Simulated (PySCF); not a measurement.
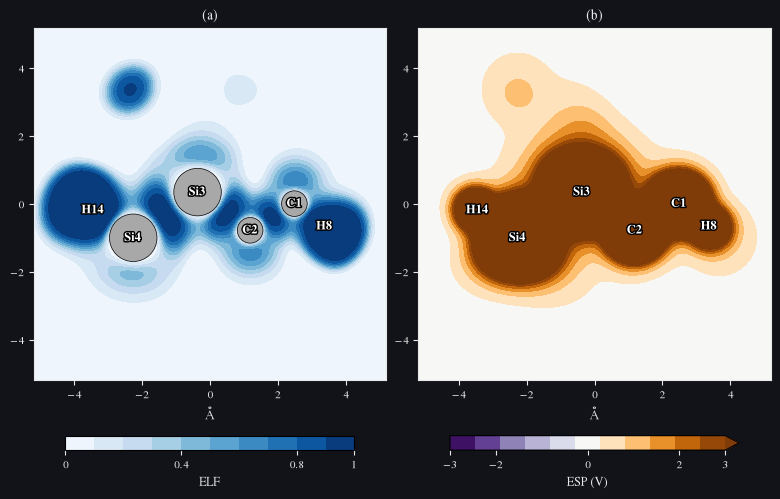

Figure 1: C3H14Si3. (a) ELF; (b) molecular electrostatic potential on the plane of atoms Si3, Si4 and H14. Grey discs cover the atomic cores in the ELF map.

Geometry: GFN2-xTB.

These are results of PBE0/pcSseg-1, SCF density, gas phase, non-relativistic in PySCF, not measurements.

Input

```
{"job": {"kind": "nmr", "xc": "PBE0", "basis": "pcSseg-1"}, "charge": 0, "multiplicity": 1}
C     -2.242539    -1.740086     0.073531
C     -2.034128    -0.233341     0.014786
Si    -0.279304     0.297894     0.569743
Si    -0.112067     2.609357     0.386592
Si     1.312633    -0.953961    -0.583781
C      3.009555    -0.136843    -0.335410
H     -1.557294    -2.247901    -0.603243
H     -3.260759    -2.006433    -0.208209
H     -2.060989    -2.111255     1.080111
H     -2.781180     0.253006     0.645295
H     -2.222508     0.110858    -1.004384
H     -0.227206    -0.072678     2.006008
H     -1.066655     3.375787     1.192470
H      1.218385     3.068093     0.795775
H     -0.293621     3.069806    -0.994280
H      1.443780    -2.357703    -0.158849
H      1.063426    -1.019048    -2.033944
H      3.272253    -0.091072     0.717905
H      3.016629     0.880168    -0.717816
H      3.796442    -0.683971    -0.845336
```

Command:

```sh
OMP_NUM_THREADS=1 python probes_run.py task.json out
```

What does the map show?

Atoms in the plane: C, Si and H. C–C (1.52 Å): the ELF peaks at about 0.95 between the atoms: a shared electron pair. C–Si (1.92 Å): the ELF peaks at about 0.95 between the atoms (localised, covalent bonding). Si–Si (2.32 Å): the ELF peaks at about 1 between the atoms (a covalent bond). C–H (1.09 Å): the ELF climbs to about 1 towards the hydrogen, as it does in any bond to H; an ordinary covalent bond to hydrogen. Si–H (1.47 Å): the ELF climbs to about 1 towards the hydrogen. The potential has no marked negative region in this plane.

The PBE0/pcSseg-1 NMR shielding run behind this (20 atoms in its input) took 68 s on one thread of Arm Neoverse N1, with a peak memory of 0.86 GiB. The host was shared with other jobs.
